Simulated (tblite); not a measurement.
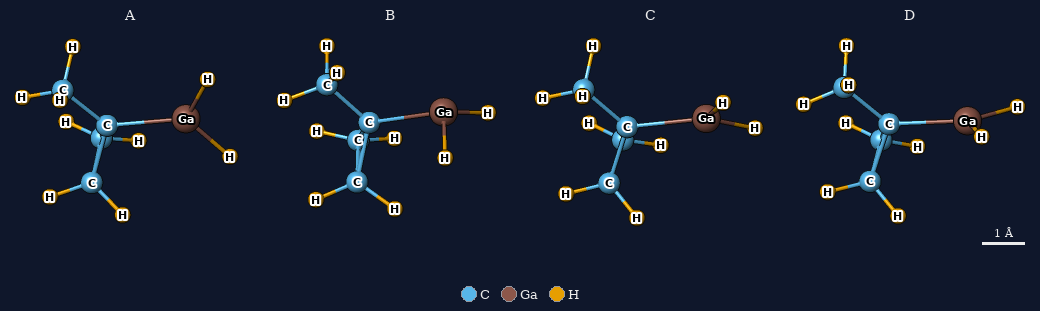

4 geometries from one relaxation of C₄H₉Ga, in shuffled order. The picture is a ball-and-stick view, seen from a free direction.

Computed with GFN2-xTB geometry optimisation, gas phase (tblite). 

Order the frames from highest to lowest energy.

B, D, C, A. They are steps 0, 33, 60, 94, at +21.7 kcal/mol, +2.70 kcal/mol, +0.95 kcal/mol relative to the last. After 94 geometry steps the energy has fallen by 21.7 kcal/mol. The atom that moves furthest after the best rigid fit is an H atom (1.98 Å). Largest moves by element: H 1.98 Å, Ga 0.29 Å, C 0.22 Å. Near-neighbour distances that change, for instance: Ga–H 1.498 → 1.587 Å, C–H 1.128 → 1.087 Å, C–C 1.523 → 1.491 Å, C–C 1.489 → 1.517 Å. Bond angles that change, for instance: C–Ga–H 103.4° → 126.0°, Ga–C–C 127.9° → 113.9°, C–C–Ga 111.2° → 119.3°. Among other motions, torsion angles change about C–C by about 30°.

Timing: the GFN2-xTB geometry optimisation behind this (14 atoms in its input) took 0.76 s of wall time on one thread of Arm Neoverse N1, with a peak memory of 0.18 GiB. The host was shared with other jobs, which can slow a run.
